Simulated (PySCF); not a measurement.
C6H10N2Si

The calculation's input:

```
{"job": {"kind": "nmr", "xc": "PBE0", "basis": "pcSseg-1"}, "charge": 0, "multiplicity": 1}
C      2.233145    -0.776191    -0.033392
N      1.912462     0.484710    -0.670113
C      0.533771     0.926818    -0.487846
C      0.087085     0.969419     0.953268
C     -0.942438     0.235149     1.335483
C     -1.668297    -0.593874     0.305643
C     -3.054247    -0.243850     0.274836
N     -4.157681     0.060365     0.242012
Si    -0.777114    -0.178256    -1.358411
H      3.267711    -1.026716    -0.264454
H      2.108493    -0.769931     1.058975
H      1.590109    -1.554214    -0.444242
H      2.548457     1.200115    -0.327394
H      0.495473     1.942899    -0.898523
H      0.654865     1.575655     1.646338
H     -1.304437     0.207658     2.353441
H     -1.605268    -1.656677     0.563969
H     -1.643933     0.596006    -2.244584
H     -0.287960    -1.389833    -2.012468
```

Launched as:

```sh
OMP_NUM_THREADS=1 python probes_run.py task.json out
```

Geometry: GFN2-xTB.

All numbers below come from PBE0/pcSseg-1, SCF density, gas phase, non-relativistic in PySCF.

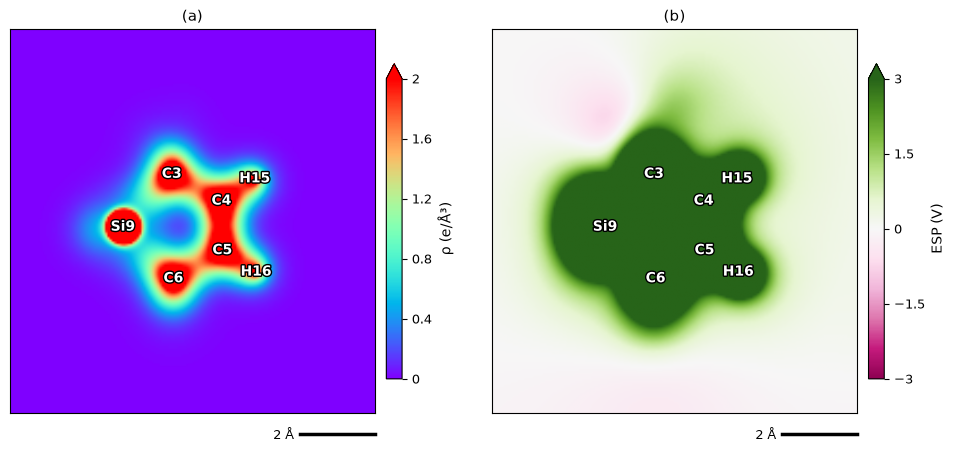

Figure 1. (a) electron density; (b) electrostatic potential on the plane of atoms C3, C4 and C5.

> Describe what can be read from this map.

The plane passes through C, Si and H nuclei.
C–C (1.32 Å): ρ at the midpoint is about 2.4 e/Å³.
C–Si (1.92 Å): ρ at the midpoint is about 0.91 e/Å³.
C–C (1.51 Å): the density is about 1.7 e/Å³ at the midpoint.
C–H (1.08 Å): ρ is about 2 e/Å³ halfway.
In this plane, outside the dense part of the molecule, the potential is most negative (−0.7 V) near N2, which lies off the plane.

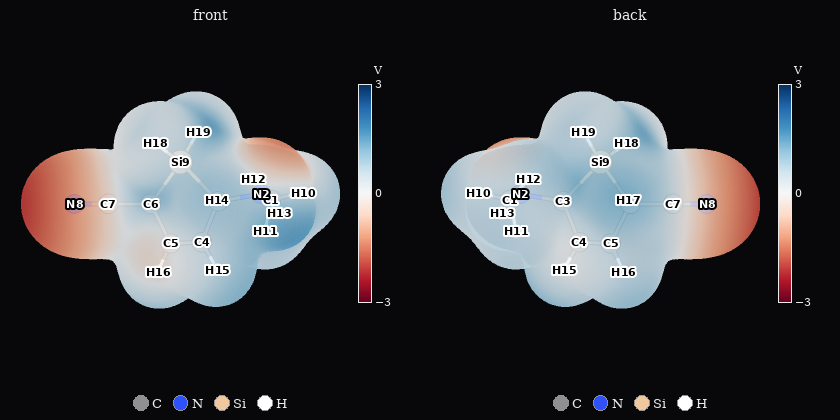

Figure 2. The electrostatic potential painted on the density surface at 0.002 e/bohr³, seen from the front and from behind; red is negative and blue positive.

> Which sites attract a positive test charge, and which a negative one?

A positive charge is drawn to the negative regions and a negative charge to the positive ones. The most negative region (about −2.0 V, or −46 kcal/mol for a unit charge) lies over N8, the most positive (about +1.7 V, or +39 kcal/mol for a unit charge) over H13. N8 is a likely acceptor of a hydrogen bond.

> How polar is the molecule by this calculation?

Its dipole moment is 4.82 D.

Time and hardware: the PBE0/pcSseg-1 NMR shielding run behind this (19 atoms in its input) took 54 s (wall time) on one thread of Intel Xeon Platinum 8375C, with a peak memory of 0.94 GiB. The host was shared, so the time is rough.
